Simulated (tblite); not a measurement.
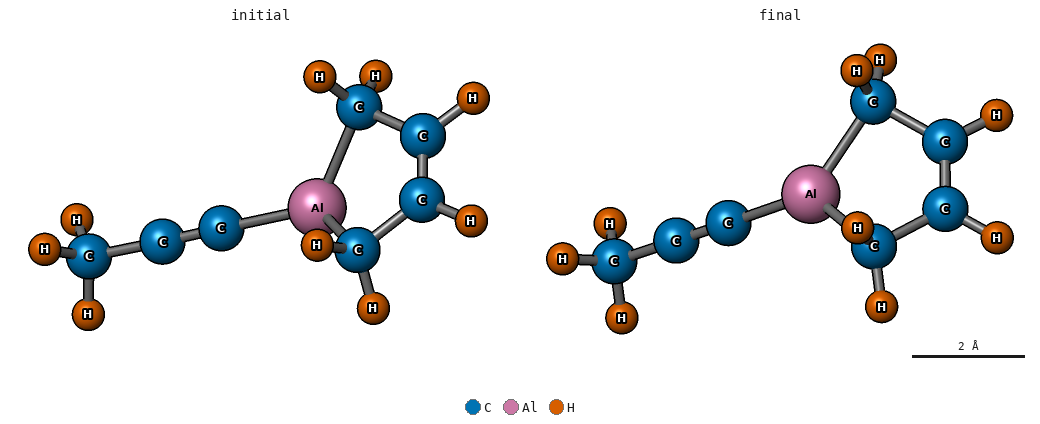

The structure of C$_{7}$H$_{9}$Al before (left) and after (right) a relaxation, at one scale.

A ball-and-stick model, seen at a tilt.

These are results of GFN2-xTB geometry optimisation, gas phase in tblite 0.8.0, not measurements. 

> Describe what moved and what it gained.

The energy falls by 0.888 eV in 106 geometry steps. The largest moves after the best rigid fit, 0.78 Å, are those of Al and H atoms. Largest moves by element: H 0.78 Å, Al 0.78 Å, C 0.35 Å. Some distances before and after: C–C 1.264 → 1.333 Å, C–H 1.137 → 1.084 Å, C–C 1.479 → 1.447 Å, C–C 1.192 → 1.216 Å. Among the angles between lasting bonds that change: Al–C–H 107.2° → 125.1°, Al–C–H 110.2° → 125.0°, H–C–H 114.4° → 106.0°.

The GFN2-xTB geometry optimisation behind this (17 atoms in its input) took 1.3 s of wall time on one thread of Arm Neoverse N1, with a peak memory of 0.18 GiB. The host was shared, so the time is rough.
